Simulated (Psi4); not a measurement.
## CH₄Si: excited-state calculation (part 1 of 2)

System: CH₄Si, multiplicity 3, SMILES [CH][SiH3].
Method: CIS/6-31++G**, UHF (Psi4 1.11).

The geometry comes from this level: GFN2-xTB.

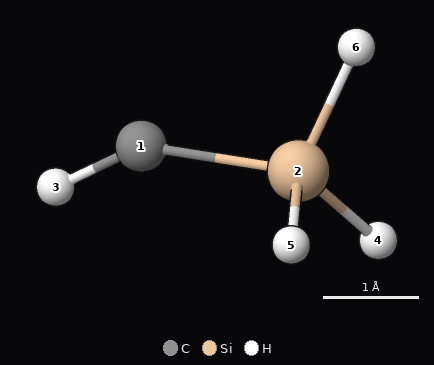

Figure 1. The input geometry (ball-and-stick view, seen at a tilt; atoms are numbered from 1 in the order of the input).

## The input (job.py)
```python
import psi4

psi4.set_memory(1600000000)
psi4.set_num_threads(1)
psi4.core.set_output_file('ch4si.out', False)

molecule = psi4.geometry("""
0 3
C      0.667310    -0.852170     0.734600
Si    -0.258900     0.404300    -0.178590
H      1.137890    -1.813490     0.730980
H     -1.544120    -0.143200    -0.644620
H      0.511450     0.860970    -1.347520
H     -0.513620     1.543590     0.705170
symmetry c1
no_reorient
no_com
""")

psi4.set_options({
    'basis': '6-31++G**',
    'reference': 'uhf',
    'tdscf_states': 10,
    'tdscf_tda': True,
    'print': 2,
})

e, wfn = psi4.energy("td-hf", molecule=molecule, return_wfn=True)
print(f'td-hf energy: {e:.10f} Eh')
```

Command:
```bash
python job.py
```

## What the program printed
```
=> Loading Basis Set <=

    Name: 6-31++G**
    Role: ORBITAL
    Keyword: BASIS

         ---------------------------------------------------------
                                   SCF
                              UHF Reference
                        1 Threads,   1525 MiB Core
         ---------------------------------------------------------

  ==> Geometry <==

    Molecular point group: c1
    Full point group: C1

    Geometry (in Angstrom), charge = 0, multiplicity = 3:

       Center              X                  Y                   Z               Mass
    ------------   -----------------  -----------------  -----------------  -----------------
         C            0.667310000000    -0.852170000000     0.734600000000    12.000000000000
         SI          -0.258900000000     0.404300000000    -0.178590000000    27.976926534650
         H            1.137890000000    -1.813490000000     0.730980000000     1.007825032230
         H           -1.544120000000    -0.143200000000    -0.644620000000     1.007825032230
         H            0.511450000000     0.860970000000    -1.347520000000     1.007825032230
         H           -0.513620000000     1.543590000000     0.705170000000     1.007825032230

  Running in c1 symmetry.

  Rotational constants: A =      2.66133  B =      0.43859  C =      0.43228 [cm^-1]
  Rotational constants: A =  79784.60932  B =  13148.70384  C =  12959.32188 [MHz]
  Nuclear repulsion =   49.989461569647318

  Charge       = 0
  Multiplicity = 3
  Electrons    = 24
  Nalpha       = 13
  Nbeta        = 11

  ==> Algorithm <==

  SCF Algorithm Type is DF.
  DIIS enabled.
  MOM disabled.
  Fractional occupation disabled.
  Guess Type is SAD.
  Energy threshold   = 1.00e-06
  Density threshold  = 1.00e-06
  Integral threshold = 1.00e-12

  ==> Primary Basis <==

  -AO BASIS SET INFORMATION:
    Name                   = 6-31++G**
    Blend                  = 6-31++G**
    Total number of shells = 34
    Number of primitives   = 70
    Number of AO           = 66
    Number of SO           = 66
    Maximum AM             = 2
    Spherical Harmonics    = FALSE

  -Contraction Scheme:
    Atom   Type   All Primitives // Shells:
   ------ ------ --------------------------
       1     C     11s 5p 1d // 4s 3p 1d
       2    SI     17s 11p 1d // 5s 4p 1d
       3     H     5s 1p // 3s 1p
       4     H     5s 1p // 3s 1p
       5     H     5s 1p // 3s 1p
       6     H     5s 1p // 3s 1p

   => Loading Basis Set <=

    Name: (6-31++G** AUX)
    Role: JKFIT
    Keyword: DF_BASIS_SCF

  ==> Integral Setup <==

  DFHelper Memory: AOs need 0.015 GiB; user supplied 1.118 GiB.
  SCF_SUBTYPE=INCORE selected. In-core MEM_DF algorithm will be used.
  Using in-core AOs.

  ==> MemDFJK: Density-Fitted J/K Matrices <==

    J tasked:                   Yes
    K tasked:                   Yes
    wK tasked:                   No
    Memory [MiB]:              1144
    Algorithm:                 Core
    Schwarz Cutoff:           1E-12
    Mask sparsity (%):       0.0459
    Fitting Condition:        1E-10

   => Auxiliary Basis Set <=

  -AO BASIS SET INFORMATION:
    Name                   = (6-31++G** AUX)
    Blend                  = AUG-CC-PVDZ-JKFIT
    Total number of shells = 116
    Number of primitives   = 116
    Number of AO           = 391
    Number of SO           = 391
    Maximum AM             = 3
    Spherical Harmonics    = FALSE

  -Contraction Scheme:
    Atom   Type   All Primitives // Shells:
   ------ ------ --------------------------
       1     C     11s 8p 6d 3f // 11s 8p 6d 3f
       2    SI     14s 12p 10d 4f // 14s 12p 10d 4f
       3     H     5s 4p 3d // 5s 4p 3d
       4     H     5s 4p 3d // 5s 4p 3d
       5     H     5s 4p 3d // 5s 4p 3d
       6     H     5s 4p 3d // 5s 4p 3d

  Minimum eigenvalue in the overlap matrix is 3.0894475158E-04.
  Reciprocal condition number of the overlap matrix is 3.5418700827E-05.
    Using symmetric orthogonalization.

  ==> Pre-Iterations <==

  SCF Guess: Superposition of Atomic Densities via on-the-fly atomic UHF (no occupation information).

   -------------------------
    Irrep   Nso     Nmo
   -------------------------
     A         66      66
   -------------------------
    Total      66      66
   -------------------------

  ==> Iterations <==

                           Total Energy        Delta E     RMS |[F,P]|

   @DF-UHF iter SAD:  -328.14918988232580   -3.28149e+02   0.00000e+00
   @DF-UHF iter   1:  -328.92824717549360   -7.79057e-01   3.93662e-03 ADIIS/DIIS
   @DF-UHF iter   2:  -329.00714924365855   -7.89021e-02   1.67231e-03 ADIIS/DIIS
   @DF-UHF iter   3:  -329.02036302857022   -1.32138e-02   6.35149e-04 ADIIS/DIIS
   @DF-UHF iter   4:  -329.02360727156275   -3.24424e-03   1.88161e-04 ADIIS/DIIS
   @DF-UHF iter   5:  -329.02388043820355   -2.73167e-04   8.16027e-05 DIIS
   @DF-UHF iter   6:  -329.02394381937529   -6.33812e-05   2.53788e-05 DIIS
   @DF-UHF iter   7:  -329.02395011956690   -6.30019e-06   6.85536e-06 DIIS
   @DF-UHF iter   8:  -329.02395052641799   -4.06851e-07   2.57552e-06 DIIS
   @DF-UHF iter   9:  -329.02395059315450   -6.67365e-08   7.75273e-07 DIIS
  Energy and wave function converged.

  ==> Post-Iterations <==

   @Spin Contamination Metric:   2.139184852E-02
   @S^2 Expected:                2.000000000E+00
   @S^2 Observed:                2.021391849E+00
   @S   Expected:                1.000000000E+00
   @S   Observed:                1.000000000E+00

    Orbital Energies [Eh]
    ---------------------

    Alpha Occupied:

       1A    -68.769844     2A    -11.260994     3A     -6.128196
       4A     -4.234677     5A     -4.234394     6A     -4.233929
       7A     -0.954058     8A     -0.718283     9A     -0.555053
      10A     -0.511332    11A     -0.506747    12A     -0.412758
      13A     -0.399308

    Alpha Virtual:

      14A      0.049167    15A      0.065718    16A      0.080516
      17A      0.088964    18A      0.092681    19A      0.104914
      20A      0.105372    21A      0.139831    22A      0.150147
      23A      0.157118    24A      0.208337    25A      0.218325
      26A      0.244893    27A      0.258080    28A      0.263659
      29A      0.338015    30A      0.374524    31A      0.496512
      32A      0.500096    33A      0.548270    34A      0.628990
      35A      0.781093    36A      0.798273    37A      0.873994
      38A      0.894918    39A      0.929238    40A      0.942842
      41A      1.022220    42A      1.083799    43A      1.214417
      44A      1.278096    45A      1.401495    46A      1.468610
      47A      1.477857    48A      1.804841    49A      1.896806
      50A      1.958162    51A      2.149875    52A      2.273931
      53A      2.395413    54A      2.401847    55A      2.490610
      56A      2.529861    57A      2.543267    58A      2.574320
      59A      2.806231    60A      2.809454    61A      2.959086
      62A      3.138426    63A      3.147177    64A      3.408576
      65A      3.750066    66A      4.636256

    Beta Occupied:

       1A    -68.770861     2A    -11.218189     3A     -6.129628
       4A     -4.236512     5A     -4.235622     6A     -4.235471
       7A     -0.798278     8A     -0.690683     9A     -0.509636
      10A     -0.484320    11A     -0.481996

    Beta Virtual:

      12A      0.051005    13A      0.061206    14A      0.066935
      15A      0.068378    16A      0.085765    17A      0.095636
      18A      0.097508    19A      0.110767    20A      0.111441
      21A      0.153584    22A      0.183492    23A      0.192925
      24A      0.218805    25A      0.229237    26A      0.256598
      27A      0.308551    28A      0.318156    29A      0.359745
      30A      0.393744    31A      0.498227    32A      0.502598
      33A      0.551011    34A      0.651037    35A      0.812874
      36A      0.823721    37A      0.916728    38A      0.920545
      39A      0.964346    40A      1.043592    41A      1.080526
      42A      1.109331    43A      1.242298    44A      1.323103
      45A      1.420507    46A      1.479713    47A      1.485641
      48A      1.894083    49A      2.043590    50A      2.110350
      51A      2.209315    52A      2.278989    53A      2.409331
      54A      2.411152    55A      2.508999    56A      2.538727
      57A      2.548110    58A      2.599612    59A      2.820384
      60A      2.839810    61A      2.982800    62A      3.143198
      63A      3.149870    64A      3.409305    65A      3.765511
      66A      4.692426

    Final Occupation by Irrep:
              A
    DOCC [    11 ]
    SOCC [     2 ]
    NA   [    13 ]
    NB   [    11 ]

  @DF-UHF Final Energy:  -329.02395059315450

   => Energetics <=

    Nuclear Repulsion Energy =             49.9894615696473181
    One-Electron Energy =                -553.3161305652940882
    Two-Electron Energy =                 174.3027184024922462
    Total Energy =                       -329.0239505931544954

  UHF NO Occupations:
  HONO-2 :   11  A 1.9918896
  HONO-1 :   12  A 1.0000000
  HONO-0 :   13  A 1.0000000
  LUNO+0 :   14  A 0.0081104
  LUNO+1 :   15  A 0.0017021
  LUNO+2 :   16  A 0.0005263
  LUNO+3 :   17  A 0.0003428

Computation Completed

Properties will be evaluated at   0.000000,   0.000000,   0.000000 [a0]

Properties computed using the SCF density matrix

 Multipole Moments:

 ------------------------------------------------------------------------------------
     Multipole            Electronic (a.u.)      Nuclear  (a.u.)        Total (a.u.)
 ------------------------------------------------------------------------------------

 L = 1.  Multiply by 2.5417464519 to convert [e a0] to [Debye]
 Dipole X            :          0.1151940           -0.0550666            0.0601274
 Dipole Y            :         -2.0637363            1.8803720           -0.1833643
 Dipole Z            :         -2.6425328            2.5536814           -0.0888514
 Magnitude           :                                                    0.2124438

 ------------------------------------------------------------------------------------

	total time  =          1 seconds =       0.02 minutes

******************************************************************************************
**********                               WARNING                                **********
**********       The names of excited state variables changed between 1.5       **********
**********     and 1.6. For a quick solution, remove the symmetry specifier     **********
**********   from the variable name. For full details, see 'Notes on Psivars'   **********
**********                        in the documentation.                         **********
******************************************************************************************

         ---------------------------------------------------------
                         TDSCF excitation energies
         ---------------------------------------------------------

  ==> Options <==

     Residual threshold  : 1.0000e-04
     Initial guess       : denominators
     Reference           : UHF
     Solver type         : TDA (Davidson)

  ==> Requested Excitations <==
```

Cost: the Psi4 run behind this (6 atoms in its input) needed 4.2 s (wall time) on one thread of Intel Xeon Platinum 8375C (Ice Lake). The host was shared with other jobs.
